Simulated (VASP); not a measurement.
# RbMgF3 (001), MgF2 faces, 2 units: relaxation and electronic structure

Aim: model RbMgF3 (001), MgF2 faces, 2 units by a slab and find how far its highest filled level lies below the vacuum.

Method: PBE; plane waves and PAW (Mg, F, Rb_pv), in VASP 6.6.1.

### 1. The starting structure

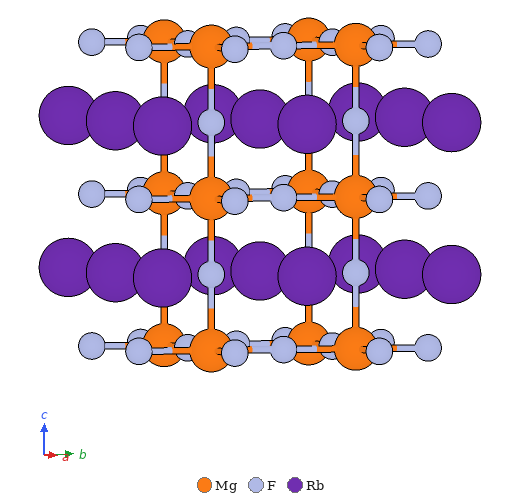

The cell as given, from the side, with the c axis up (magnesium orange, fluorine light blue, rubidium purple). 2×2×1 cells are drawn. Some periodic images of atoms are drawn too.

The cell holds 13 atoms: 3 Mg, 8 F and 2 Rb. Cell: a = 4.060 Å, b = 4.060 Å, c = 26.120 Å, α = 90.0°, β = 90.0°, γ = 90.0°. It derives from RbMgF3 (perovskite RbMgF3). Vacuum lies along c.

Structure file:

```
Mg F Rb
1.0
     4.06000    0.00000    0.00000
     0.00000    4.06000    0.00000
     0.00000    0.00000   26.12000
Mg F Rb
3 8 2
Direct
  0.50000 0.50000 0.34456
  0.50000 0.50000 0.50000
  0.50000 0.50000 0.65544
  0.00000 0.50000 0.34456
  0.50000 0.00000 0.34456
  0.50000 0.50000 0.42228
  0.00000 0.50000 0.50000
  0.50000 0.00000 0.50000
  0.50000 0.50000 0.57772
  0.00000 0.50000 0.65544
  0.50000 0.00000 0.65544
  0.00000 0.00000 0.42228
  0.00000 0.00000 0.57772
```

### 2. Relaxing the slab

All atoms relax at the fixed cell.

Input file INCAR:

```
SYSTEM = Rb2Mg3F8
PREC = Normal
ENCUT = 400
EDIFF = 1E-05
NELM = 120
ISMEAR = 0
SIGMA = 0.05
LREAL = Auto
ALGO = Fast
GGA = PE
NBANDS = 51
LORBIT = 11
LWAVE = .FALSE.
LCHARG = .FALSE.
KPAR = 4
LASPH = .TRUE.
IBRION = 2
NSW = 40
ISIF = 2
EDIFFG = -0.03
POTIM = 0.4
MAXMIX = 40
IDIPOL = 3
LDIPOL = .TRUE.
DIPOL = 0.5 0.5 0.5
```

Input file POSCAR:

```
Rb2Mg3F8
1.0
    4.0600000000      0.0000000000      0.0000000000
    0.0000000000      4.0600000000      0.0000000000
    0.0000000000      0.0000000000     26.1200000000
Mg F Rb
3 8 2
Direct
    0.5000000000      0.5000000000      0.3445635528
    0.5000000000      0.5000000000      0.5000000000
    0.5000000000      0.5000000000      0.6554364472
    0.0000000000      0.5000000000      0.3445635528
    0.5000000000      0.0000000000      0.3445635528
    0.5000000000      0.5000000000      0.4222817764
    0.0000000000      0.5000000000      0.5000000000
    0.5000000000      0.0000000000      0.5000000000
    0.5000000000      0.5000000000      0.5777182236
    0.0000000000      0.5000000000      0.6554364472
    0.5000000000      0.0000000000      0.6554364472
    0.0000000000      0.0000000000      0.4222817764
    0.0000000000      0.0000000000      0.5777182236
```

Input file KPOINTS:

```
Automatic mesh
0
Gamma
6 6 1
0 0 0
```

The projector-augmented-wave data sets are Mg, F and Rb_pv (PBE family, release 64).

Run with:

```sh
mpirun -np 4 vasp_std
```

The log of the run:

```text
[banner, memory and clock lines left out]
running    4 mpi-ranks, on    1 nodes
 distrk:  each k-point on    1 cores,    4 groups
 distr:  one band on    1 cores,    1 groups

 POSCAR found type information on POSCAR MgF Rb
 POSCAR found :  3 types and      13 ions
 LDA part: xc-table for (Slater+PW92), standard interpolation
 POSCAR, INCAR and KPOINTS ok, starting setup
 FFT: planning ... GRIDC
 FFT: planning ... GRID_SOFT
 FFT: planning ... GRID
 WAVECAR not read
 entering main loop
       N       E                     dE             d eps       ncg     rms          rms(c)
DAV:   1     0.696453860198E+03    0.69645E+03   -0.29917E+04  1092   0.101E+03
DAV:   2     0.176744612958E+02   -0.67878E+03   -0.65681E+03  1357   0.307E+02
DAV:   3    -0.684939536701E+02   -0.86168E+02   -0.85834E+02  1208   0.115E+02
DAV:   4    -0.698557738241E+02   -0.13618E+01   -0.13603E+01  1256   0.171E+01
DAV:   5    -0.698713928985E+02   -0.15619E-01   -0.15615E-01  1248   0.173E+00    0.151E+01
RMM:   6    -0.631628551786E+02    0.67085E+01   -0.23443E+01  1020   0.188E+01    0.677E+00
RMM:   7    -0.630027685536E+02    0.16009E+00   -0.19371E+00  1020   0.441E+00    0.511E+00
RMM:   8    -0.627422368259E+02    0.26053E+00   -0.64202E-01  1020   0.421E+00    0.125E+00
RMM:   9    -0.627130472643E+02    0.29190E-01   -0.13172E-01  1020   0.128E+00    0.388E-01
RMM:  10    -0.626889182681E+02    0.24129E-01   -0.56980E-02  1020   0.761E-01    0.330E-01
RMM:  11    -0.626749891050E+02    0.13929E-01   -0.25571E-02  1020   0.494E-01    0.988E-02
RMM:  12    -0.626771865092E+02   -0.21974E-02   -0.63318E-03  1020   0.228E-01    0.466E-02
RMM:  13    -0.626786016200E+02   -0.14151E-02   -0.31892E-03  1020   0.149E-01    0.271E-02
RMM:  14    -0.626800423832E+02   -0.14408E-02   -0.61807E-04   938   0.756E-02    0.216E-02
RMM:  15    -0.626807180897E+02   -0.67571E-03   -0.33422E-04   947   0.556E-02    0.194E-02
RMM:  16    -0.626810934797E+02   -0.37539E-03   -0.15534E-04   931   0.413E-02    0.133E-02
RMM:  17    -0.626811867893E+02   -0.93310E-04   -0.30867E-05   723   0.159E-02    0.482E-03
RMM:  18    -0.626812451602E+02   -0.58371E-04   -0.18609E-05   678   0.154E-02    0.594E-03
RMM:  19    -0.626812837583E+02   -0.38598E-04   -0.55030E-06   585   0.685E-03    0.274E-03
RMM:  20    -0.626812936013E+02   -0.98430E-05   -0.17007E-06   503   0.449E-03
   1 F= -.62681294E+02 E0= -.62681294E+02  d E =-.626813E+02
 curvature:   0.00 expect dE= 0.000E+00 dE for cont linesearch  0.000E+00
 trial: gam= 0.00000 g(F)=  0.142E+00 g(S)=  0.000E+00 ort = 0.000E+00 (trialstep = 0.100E+01)
 search vector abs. value=  0.142E+00
 bond charge predicted
       N       E                     dE             d eps       ncg     rms          rms(c)
DAV:   1    -0.627672955138E+02   -0.86012E-01   -0.17982E+01  1226   0.213E+01    0.446E-01
RMM:   2    -0.627982603516E+02   -0.30965E-01   -0.35348E-01  1020   0.261E+00    0.689E-01
RMM:   3    -0.627878538730E+02    0.10406E-01   -0.32973E-02  1020   0.832E-01    0.255E-01
RMM:   4    -0.627865501242E+02    0.13037E-02   -0.28471E-02  1020   0.650E-01    0.186E-01
RMM:   5    -0.627856694201E+02    0.88070E-03   -0.36600E-03  1020   0.255E-01    0.344E-02
RMM:   6    -0.627864028863E+02   -0.73347E-03   -0.71573E-04  1019   0.999E-02    0.226E-02
RMM:   7    -0.627868332668E+02   -0.43038E-03   -0.11892E-04   967   0.475E-02    0.201E-02
RMM:   8    -0.627869154696E+02   -0.82203E-04   -0.93986E-05   920   0.377E-02    0.106E-02
RMM:   9    -0.627869510547E+02   -0.35585E-04   -0.13671E-05   642   0.152E-02    0.209E-03
RMM:  10    -0.627869560552E+02   -0.50005E-05   -0.49657E-06   620   0.903E-03
   2 F= -.62786956E+02 E0= -.62786956E+02  d E =-.105662E+00
[... from here on, the cycles between the ionic steps are left out ...]
   3 F= -.62816979E+02 E0= -.62816979E+02  d E =-.135685E+00
   4 F= -.62833379E+02 E0= -.62833379E+02  d E =-.164002E-01
   5 F= -.62841026E+02 E0= -.62841026E+02  d E =-.240472E-01
   6 F= -.62846731E+02 E0= -.62846731E+02  d E =-.570435E-02
   7 F= -.62857223E+02 E0= -.62857223E+02  d E =-.161972E-01
   8 F= -.62850987E+02 E0= -.62850987E+02  d E =-.996054E-02
   9 F= -.62858720E+02 E0= -.62858720E+02  d E =-.176939E-01
  10 F= -.62862822E+02 E0= -.62862822E+02  d E =-.410230E-02
  11 F= -.62869290E+02 E0= -.62869290E+02  d E =-.105695E-01
  12 F= -.62869849E+02 E0= -.62869849E+02  d E =-.111292E-01
  13 F= -.62872987E+02 E0= -.62872987E+02  d E =-.313731E-02
  14 F= -.62878399E+02 E0= -.62878399E+02  d E =-.854977E-02
  15 F= -.62870217E+02 E0= -.62870217E+02  d E =-.367921E-03
  16 F= -.62878869E+02 E0= -.62878869E+02  d E =-.901994E-02
  17 F= -.62879816E+02 E0= -.62879816E+02  d E =-.946895E-03
  18 F= -.62879927E+02 E0= -.62879927E+02  d E =-.105743E-02
  19 F= -.62879931E+02 E0= -.62879931E+02  d E =-.106163E-02
 curvature:  -4.62 expect dE=-0.663E-03 dE for cont linesearch -0.128E-05
 trial: gam= 0.00985 g(F)=  0.144E-03 g(S)=  0.000E+00 ort = 0.247E-04 (trialstep = 0.237E+01)
 search vector abs. value=  0.144E-03
 bond charge predicted
       N       E                     dE             d eps       ncg     rms          rms(c)
DAV:   1    -0.628801038632E+02   -0.17184E-03   -0.42718E-02  1041   0.952E-01    0.182E-02
RMM:   2    -0.628801536352E+02   -0.49772E-04   -0.80620E-04  1008   0.123E-01    0.391E-02
RMM:   3    -0.628801524853E+02    0.11500E-05   -0.73496E-05   881   0.397E-02
  20 F= -.62880152E+02 E0= -.62880152E+02  d E =-.221595E-03
 trial-energy change:   -0.000222  1 .order   -0.000229   -0.000341   -0.000116
 step:   3.5979(harm=  3.5979)  dis= 0.00465  next Energy=   -62.880190 (dE=-0.259E-03)
 reached required accuracy - stopping structural energy minimisation
```

It took 2.5 min on 4 MPI ranks of Intel Xeon 6975P-C (Granite Rapids), shared host; peak memory 1.2 GiB.

Lines that name or quote the potential files are left out of all logs, and their timing lines are given in words.

Parts of OUTCAR (step 2):

```text
ion  position               nearest neighbor table
   1  0.500  0.500  0.345-   4 2.03   5 2.03   5 2.03   4 2.03   6 2.03  12 3.52  12 3.52  12 3.52
                            12 3.52
   2  0.500  0.500  0.500-   7 2.03   8 2.03   8 2.03   7 2.03   6 2.03   9 2.03  12 3.52  12 3.52
                            13 3.52  13 3.52  12 3.52  13 3.52  12 3.52  13 3.52
   3  0.500  0.500  0.655-  10 2.03  11 2.03  11 2.03  10 2.03   9 2.03  13 3.52  13 3.52  13 3.52
                            13 3.52
   4  0.000  0.500  0.345-   1 2.03   1 2.03  12 2.87  12 2.87
   5  0.500  0.000  0.345-   1 2.03   1 2.03  12 2.87  12 2.87
   6  0.500  0.500  0.422-   1 2.03   2 2.03  12 2.87  12 2.87  12 2.87  12 2.87
   7  0.000  0.500  0.500-   2 2.03   2 2.03  13 2.87  12 2.87  13 2.87  12 2.87
   8  0.500  0.000  0.500-   2 2.03   2 2.03  13 2.87  12 2.87  12 2.87  13 2.87
   9  0.500  0.500  0.578-   2 2.03   3 2.03  13 2.87  13 2.87  13 2.87  13 2.87
  10  0.000  0.500  0.655-   3 2.03   3 2.03  13 2.87  13 2.87
  11  0.500  0.000  0.655-   3 2.03   3 2.03  13 2.87  13 2.87
  12  0.000  0.000  0.422-   6 2.87   6 2.87   6 2.87   6 2.87   8 2.87   4 2.87   5 2.87   7 2.87
                             5 2.87   4 2.87   8 2.87   7 2.87   1 3.52   2 3.52   2 3.52   2 3.52
  13  0.000  0.000  0.578-   9 2.87   9 2.87   9 2.87   9 2.87  11 2.87   7 2.87   8 2.87  10 2.87
                             8 2.87   7 2.87  11 2.87  10 2.87   2 3.52   3 3.52   3 3.52   3 3.52

  LATTYP: Found a simple tetragonal cell.
 ALAT       =     4.0600000000
 C/A-ratio  =     6.4334975369

 Subroutine GETGRP returns: Found 16 space group operations
 (whereof 16 operations were pure point group operations)

The static configuration has the point symmetry D_4h.

 Found     10 irreducible k-points:

   k-points           NKPTS =     10   k-points in BZ     NKDIM =     10   number of bands    NBANDS=     51

   dimension x,y,z NGX =    20 NGY =   20 NGZ =  128
   dimension x,y,z NGXF=    40 NGYF=   40 NGZF=  256

   ENCUT  =  400.0 eV  29.40 Ry    5.42 a.u.   6.62  6.62 42.60*2*pi/ulx,y,z

   NELECT =      76.0000    total number of electrons

 k-points in reciprocal lattice and weights: Automatic mesh
   0.00000000  0.00000000  0.00000000       0.028
   0.16666667  0.00000000  0.00000000       0.111
   0.33333333  0.00000000  0.00000000       0.111
   0.50000000  0.00000000  0.00000000       0.056
   0.16666667  0.16666667  0.00000000       0.111
   0.33333333  0.16666667  0.00000000       0.222
   0.50000000  0.16666667  0.00000000       0.111
   0.33333333  0.33333333  0.00000000       0.111
   0.50000000  0.33333333  0.00000000       0.111
   0.50000000  0.50000000  0.00000000       0.028

 dipolmoment           0.000000      0.000000      0.000000 electrons x Angstroem

 average (electrostatic) potential at core
       1 -43.4261       2 -43.1929       3 -43.4261       4 -81.5259       5 -81.5259
       6 -82.0837       7 -81.9150       8 -81.9150       9 -82.0837      10 -81.5259
      11 -81.5259      12 -15.7264      13 -15.7264

 E-fermi :  -5.1052

 k-point     1 :       0.0000    0.0000    0.0000
  band No.  band energies     occupation
    ...
     34      -6.1562      2.00000
     35      -5.8853      2.00000
     36      -5.8853      2.00000
     37      -5.8800      2.00000
     38      -5.8800      2.00000
     39       0.5070      0.00000
     40       0.6717      0.00000
     41       1.7745      0.00000
     42       2.1454      0.00000
     43       2.4449      0.00000
    ...

 k-point     2 :       0.1667    0.0000    0.0000
  band No.  band energies     occupation
    ...
     34      -6.1687      2.00000
     35      -6.0030      2.00000
     36      -5.9736      2.00000
     37      -5.9630      2.00000
     38      -5.9548      2.00000
     39       0.8739      0.00000
     40       0.9780      0.00000
     41       2.0967      0.00000
     42       2.4227      0.00000
     43       2.7353      0.00000
    ...

 k-point     3 :       0.3333    0.0000    0.0000
  band No.  band energies     occupation
    ...
     34      -6.1823      2.00000
     35      -6.1378      2.00000
     36      -6.1292      2.00000
     37      -6.1261      2.00000
     38      -6.1255      2.00000
     39       1.7424      0.00000
     40       1.7725      0.00000
     41       2.9670      0.00000
     42       3.2391      0.00000
     43       3.5342      0.00000
    ...

  Total      -10.7644488    -10.7644488     -9.0988894      0.0000000      0.0000000     -0.0000000
  in kB      -40.0568817    -40.0568817    -33.8589688      0.0000000      0.0000000     -0.0000000
  external PRESSURE =     -37.9909107 kB  Pullay stress =       0.0000000 kB

  energy-cutoff  :      400.00
  volume of cell :      430.55
      direct lattice vectors                 reciprocal lattice vectors
     4.060000000  0.000000000  0.000000000     0.246305419  0.000000000  0.000000000
     0.000000000  4.060000000  0.000000000     0.000000000  0.246305419  0.000000000
     0.000000000  0.000000000 26.120000000     0.000000000  0.000000000  0.038284839

 POSITION                                       TOTAL-FORCE (eV/Angst)
 -----------------------------------------------------------------------------------
      2.03000      2.03000      8.95340         0.000000      0.000000     -0.000960
      2.03000      2.03000     13.06000        -0.000000      0.000000      0.000000
      2.03000      2.03000     17.16660        -0.000000      0.000000      0.000960
      0.00000      2.03000      8.80369         0.000000     -0.000000     -0.001150
      2.03000      0.00000      8.80369        -0.000000      0.000000     -0.001150
      2.03000      2.03000     10.97552         0.000000     -0.000000      0.004013
      0.00000      2.03000     13.06000        -0.000000      0.000000      0.000000
      2.03000      0.00000     13.06000        -0.000000      0.000000      0.000000
      2.03000      2.03000     15.14448        -0.000000     -0.000000     -0.004013
      0.00000      2.03000     17.31631        -0.000000      0.000000      0.001150
      2.03000      0.00000     17.31631         0.000000      0.000000      0.001150
      0.00000      0.00000     10.91188        -0.000000      0.000000     -0.018140
      0.00000      0.00000     15.20812        -0.000000      0.000000      0.018140
 -----------------------------------------------------------------------------------
    total drift:                               -0.000000     -0.000000      0.000000

  FREE ENERGIE OF THE ION-ELECTRON SYSTEM (eV)
  ---------------------------------------------------
  free  energy   TOTEN  =       -62.8801524853 eV

  energy  without entropy=      -62.8801524853  energy(sigma->0) =      -62.88015249

 reached required accuracy - stopping structural energy minimisation

 vacuum level on the upper side and lower side of the slab         1.754         1.754

 total charge
# of ion       s       p       d       tot
------------------------------------------
    1        0.111   0.126   0.058   0.295
    2        0.113   0.136   0.064   0.314
    3        0.111   0.126   0.058   0.295
    4        1.764   4.403   0.000   6.167
    5        1.764   4.403   0.000   6.167
    6        1.766   4.416   0.000   6.181
    7        1.765   4.417   0.000   6.182
    8        1.765   4.417   0.000   6.182
    9        1.766   4.416   0.000   6.181
   10        1.764   4.403   0.000   6.167
   11        1.764   4.403   0.000   6.167
   12        0.061   6.067   0.094   6.223
   13        0.061   6.067   0.094   6.223
--------------------------------------------------
tot         14.575  47.799   0.369  62.743

[... 3 further parts left out ...]
```

CONTCAR:

```
Rb2Mg3F8
   1.00000000000000
     4.0599999999999996    0.0000000000000000    0.0000000000000000
     0.0000000000000000    4.0599999999999996    0.0000000000000000
     0.0000000000000000    0.0000000000000000   26.1200000000000010
  Mg              F               Rb
     3     8     2
Direct
     0.5000000000000000    0.5000000000000000    0.3427794398990391
     0.5000000000000000    0.5000000000000000    0.5000000000000000
     0.5000000000000000    0.5000000000000000    0.6572205601009611
     0.0000000000000000    0.5000000000000000    0.3370480313053589
     0.5000000000000000    0.0000000000000000    0.3370480313053589
     0.5000000000000000    0.5000000000000000    0.4201960781017525
     0.0000000000000000    0.5000000000000000    0.5000000000000000
     0.5000000000000000    0.0000000000000000    0.5000000000000000
     0.5000000000000000    0.5000000000000000    0.5798039218982478
     0.0000000000000000    0.5000000000000000    0.6629519686946411
     0.5000000000000000    0.0000000000000000    0.6629519686946411
     0.0000000000000000    0.0000000000000000    0.4177594626932825
     0.0000000000000000    0.0000000000000000    0.5822405373067177
```

The gap is read on the k-mesh alone, so it is an upper bound where the band edges lie off the mesh. The run keeps the 16 symmetry operations of its start, so it cannot find a distortion of lower symmetry.

Relaxation path:

```tsv
step	energy less that of the first step (eV)	largest force (eV/Å)
1	0.0000	1.0089
2	-0.1057	0.4080
3	-0.1357	0.3152
4	-0.1521	0.1820
5	-0.1597	0.1785
6	-0.1654	0.1394
7	-0.1759	0.2116
8	-0.1697	0.4855
9	-0.1774	0.3026
10	-0.1815	0.2388
11	-0.1880	0.1242
12	-0.1886	0.1427
13	-0.1917	0.1085
14	-0.1971	0.0435
15	-0.1889	0.2087
16	-0.1976	0.0818
17	-0.1985	0.0317
18	-0.1986	0.0326
19	-0.1986	0.0333
20	-0.1989	0.0181
```

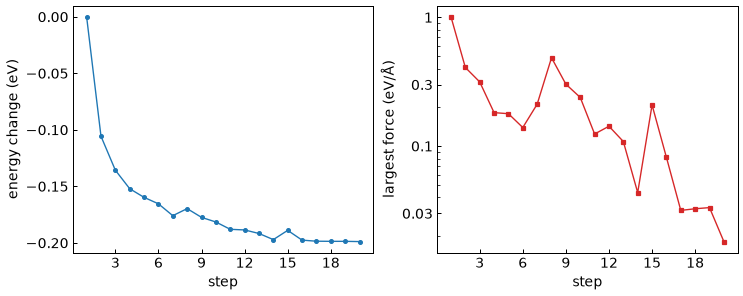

Energy and largest force along the relaxation.

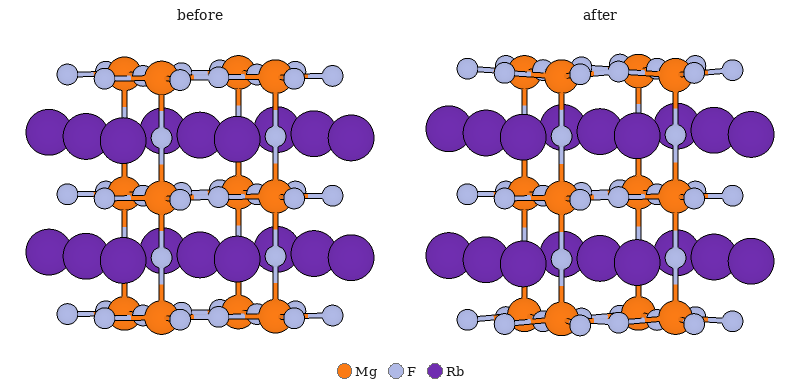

The structure before and after the relaxation, drawn at the same scale.

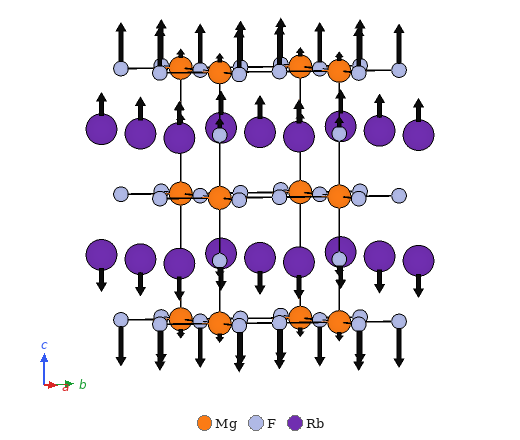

Displacements in the relaxation, exaggerated; the longest in the cell stands for 0.20 Å. 2×2×1 cells are drawn. Some periodic images of atoms are drawn too.

The atoms that moved most (Å):

```tsv
atom	dx	dy	dz	length
F4	0.000	0.000	-0.196	0.196
F5	0.000	0.000	-0.196	0.196
F11	0.000	0.000	0.196	0.196
F10	0.000	0.000	0.196	0.196
Rb12	0.000	0.000	-0.118	0.118
Rb13	0.000	0.000	0.118	0.118
F6	0.000	0.000	-0.054	0.054
F9	0.000	0.000	0.054	0.054
```

The relaxed structure:

```xyz
13
Lattice="4.0600 0.0000 0.0000 0.0000 4.0600 0.0000 0.0000 0.0000 26.1200" Properties=species:S:1:pos:R:3
Mg    2.0300    2.0300    8.9534
Mg    2.0300    2.0300   13.0600
Mg    2.0300    2.0300   17.1666
F     0.0000    2.0300    8.8037
F     2.0300    0.0000    8.8037
F     2.0300    2.0300   10.9755
F     0.0000    2.0300   13.0600
F     2.0300    0.0000   13.0600
F     2.0300    2.0300   15.1445
F     0.0000    2.0300   17.3163
F     2.0300    0.0000   17.3163
Rb    0.0000    0.0000   10.9119
Rb    0.0000    0.0000   15.2081
```

Numbers from this step:

* electronic cycles: 154
* electrons: 76
* free energy (TOTEN): -62.8802 eV
* Fermi energy: -5.105 eV
* metallic: no
* dipole moment: 0, 0, 0 e·Å
* gap on the k-mesh: 5.921 eV
* least direct gap on the k-mesh: 6.387 eV

The run ended after 20 ionic steps, 0.199 eV below its first step, once the forces on the free atoms met EDIFFG = -0.03.

[end of part 1 of 3]

[Lines on the potential files, build, host, timing and source positions are cut from VASP's logs without a mark.]

[Logs are printed without paths, hosts, clocks, repeated set-up lines and the standing remarks that a program may print on its own settings, such as how far it seeks lower states.]

[Hosts, paths, dates, database ids (printed as entryN), source tags and the programs' standing remarks are cut or masked in the printed files.]

[Runs that stopped without an error message from VASP are left out.]

[In band tables of VASP the shares of atoms and orbitals are scaled to a sum of 1 inside the atoms' spheres.]
